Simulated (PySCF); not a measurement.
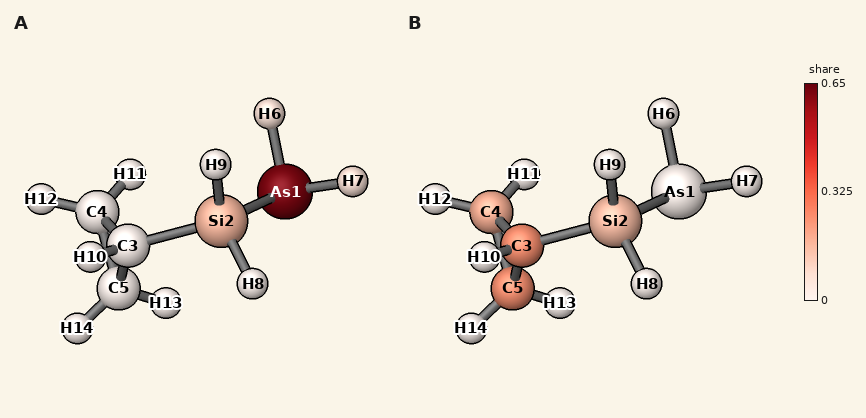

Each panel colours the atoms by their Löwdin share in one orbital (up to four of the largest shares; other atoms are shown as zero). The computed structure is the end point of a GFN2-xTB optimisation. No frequency run is at hand to confirm it as a minimum. Computed with PBE0/def2-SVPD (PySCF 2.14.0).

**The panels show the HOMO−1, HOMO, in some order. Which is which?**

A: HOMO, −7.49 eV; As1 0.62, Si2 0.16, H7 0.06, H6 0.06
B: HOMO−1, −8.21 eV; C3 0.24, C5 0.24, C4 0.18, Si2 0.15

The geometry is semi-empirical. Around As, Si such bond lengths and angles can be off by a tenth of an ångström or more and by several degrees, and values that hang on the shape move with them.

Run time: the TDDFT PBE0/def2-SVPD run behind this (14 atoms in its input) needed 35 s of wall time on one thread of Arm Neoverse V1, with a peak memory of 0.85 GiB. The host was shared with other jobs, which can slow a run.
